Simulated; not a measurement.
## Electronic structure of LiTiCl₅ in real space

Input

```
crystal:
  lattice:
    - [4.118719325, 0.0, 0.0]
    - [0.0, 4.118719325, 0.0]
    - [0.0, 0.0, 8.8711207995]
  atoms:
    - { symbol: Li, position: [0.5, 0.5, 0.0] }
    - { symbol: Ti, position: [0.0, 0.0, 0.5] }
    - { symbol: Cl, position: [0.0, 0.5, 0.3365520697] }
    - { symbol: Cl, position: [0.0, 0.5, 0.6634479303] }
    - { symbol: Cl, position: [0.5, 0.0, 0.3365520697] }
    - { symbol: Cl, position: [0.5, 0.0, 0.6634479303] }
    - { symbol: Cl, position: [0.0, 0.0, 0.0] }
kpoints:
  mp_grid: { grid: [6, 6, 4] }
hamiltonian:
  xc: r2scan
  dispersion: rvv10
scf:
  occupations: { method: fermi_dirac, width: 0.03 }
relax:
  f_tol: 0.01
  cell: {}
  max_steps: 120
output:
  write_density: true
  write_potential: true
  elf: true
  volumetric_format: npy
```

Run with:

```sh
dft run input.yaml --threads 4 --pin off --max-ram 4608MiB --backend cpu --events-out ev --progress --plain --runs-dir out
```

Below, planes, directions and counts refer to the conventional cell (a = 4.16 Å, b = 4.16 Å, c = 8.69 Å, α = 90.00°, β = 90.00°, γ = 90.00°).

The fields are those of the run's last geometry, not of the input's.

Space group P4/mmm; a cell that goes back to a database of computed crystals (as listed there, or changed since), not necessarily the ambient phase; started from the MgPPd5-123 prototype, which need not be the ambient phase; computed without spin polarisation.

The calculation used DFT, r2SCAN+rVV10, plane waves, PAW.

Core electrons are frozen (PAW), and the valence fields are smoothed inside the atomic spheres.

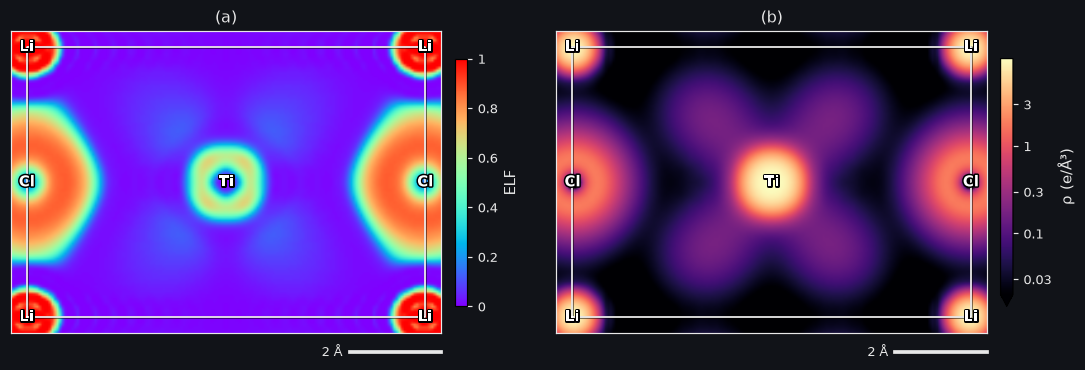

Figure 1. (a) electron localisation function; (b) valence electron density on the (110) plane of the conventional cell.

Describe what can be read from this map.

Answer. Atoms in the plane: Li, Ti and Cl. Li–Cl (2.94 Å): the density is about 0.11 e/Å³ at the midpoint, with its minimum of 0.03 e/Å³ about 1.0 Å from Li; the ELF peaks at about 0.85 in the valence shell of Cl, 0.8 Å from its nucleus, and falls to about 0 next to Li: a largely ionic contact. Between the atoms the lowest density in this plane is 0.005 e/Å³. The features right at Li and Ti lie inside the PAW spheres, where the map follows smoothed inner orbitals and isn't to be read closely.

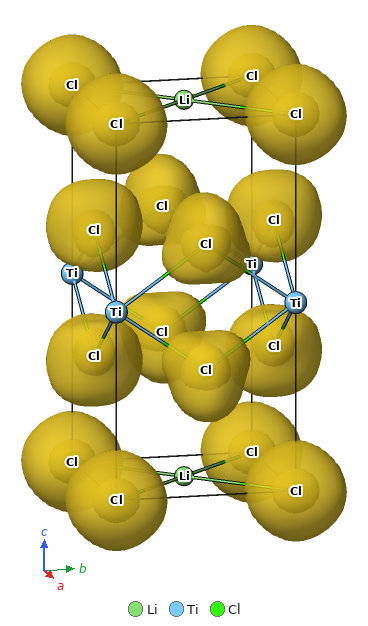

Figure 2. Isosurface of the electron localisation function at 0.8 (yellow), seen slightly off an axis. Only the valence region is drawn (cores and ρ < 0.01 e/Å³ removed). Sticks mark near contacts.

Where are the electrons localised?

Answer. The surface consists of five regions wrapped around Cl (the valence shell of each), counted in one cell of 7 atoms. Any copies at cell faces, edges or corners count once. Along the contacts the grid gives the following. Ti–Cl (2.54 Å): the ELF peaks at about 0.90 in the valence shell of Cl, 0.8 Å from its nucleus, and is about 0.50 at the midpoint.

Run time: the r2SCAN+rVV10 relaxation behind this (7 atoms in its input) took 62 s (wall time) on 4 threads of Arm Neoverse V1, with a peak memory of 1 GiB. The host was shared with other jobs. The program was a development build.
